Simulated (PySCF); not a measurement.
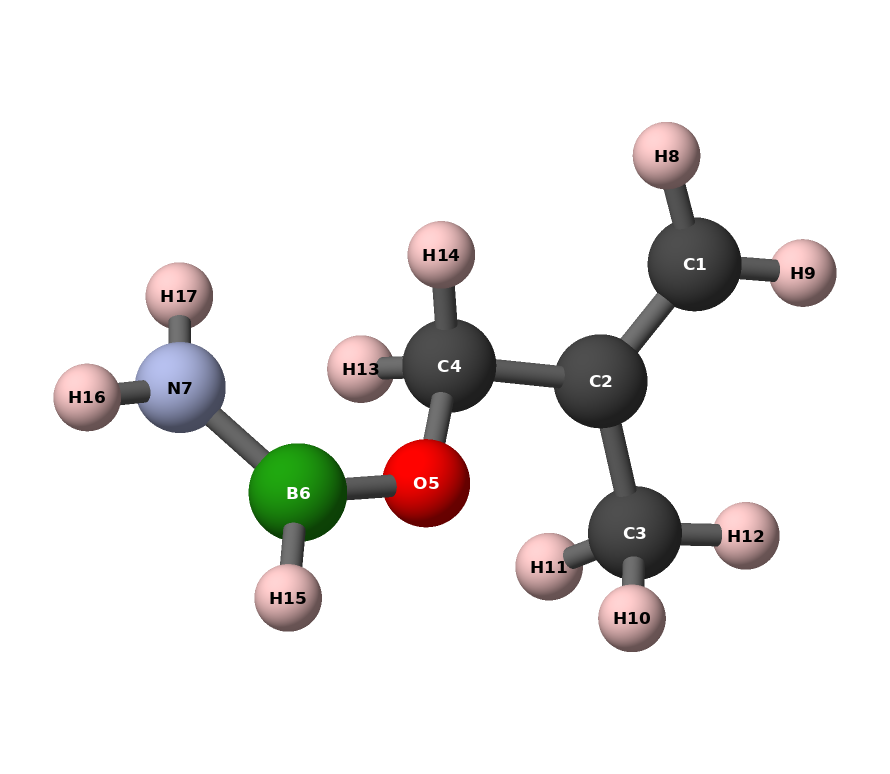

Every bond is drawn as one stick. The computed structure is the end point of a PBE0-D3(BJ)/def2-SVP optimisation. No frequency run is at hand to confirm it as a minimum. Level of theory: PBE0/pcSseg-1 (PySCF 2.14.0).

### Which bond between heavy atoms has the highest Mayer bond order?

C1–C2, 1.98, at a length of 1.337 Å.

### Which bond between heavy atoms has the lowest Mayer bond order?

C4–O5, 0.90, at 1.405 Å.

List the Mayer bond orders of C1–C2, C2–C3, C2–C4, C4–O5, O5–B6, B6–N7 (bonds between heavy atoms, one of each equivalent set).

| bond | Mayer order | length (Å) |
| --- | --- | --- |
| C1–C2 | 1.98 | 1.337 |
| C2–C3 | 1.05 | 1.496 |
| C2–C4 | 1.05 | 1.504 |
| C4–O5 | 0.90 | 1.405 |
| O5–B6 | 1.13 | 1.366 |
| B6–N7 | 1.26 | 1.405 |

The PBE0/pcSseg-1 NMR shielding run behind this (17 atoms in its input) took 28 s (wall time) on one thread of Intel Xeon Platinum 8259CL, with a peak memory of 0.79 GiB. The host was shared with other jobs, which can slow a run.
